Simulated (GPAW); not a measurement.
# Where the electrons go in TiB₂

TiB₂, hexagonal, space group P6/mmm (No. 191); a = 3.033 Å and c = 3.223 Å. Plotted is the PBE density from GPAW (a 550 eV cutoff and 9 × 9 × 7 k-points) minus the superposed densities of free spherical atoms, in a plane that holds the shortest B–B distance. The cell and the atoms were relaxed with PBE first. Red marks more electrons than in the free atoms, blue fewer; grey discs hide the 0.65 Å about each nucleus in or near the plane.

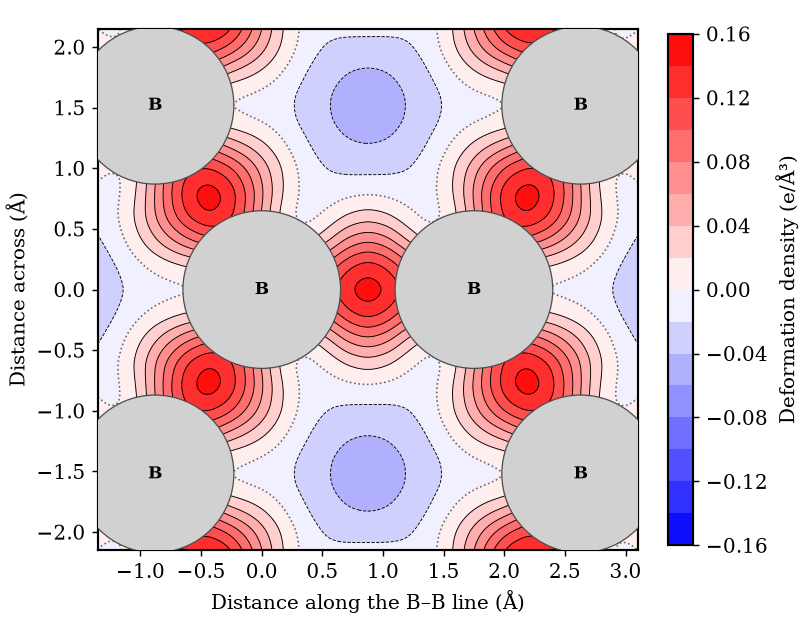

The two atoms are 1.75 Å apart, and the deformation density between them is highest about halfway, at 0.157 e/Å³. This pile-up between the nuclei is the sign of a covalent bond. Summed over the region nearest to each atom, the charges are B −0.17 e and Ti +0.34 e (positive: electrons lost). Charges counted in this way are much smaller than oxidation numbers.

Unless a measurement is named, the values are calculated.

Measured cost: 32 s on 1 thread of Intel Xeon at 2.80GHz (Skylake/Cascade Lake), shared host (GPAW, SCF and density, PBE, TiB2, 3 atoms, k-mesh 9×9×7, cutoff 550 eV).
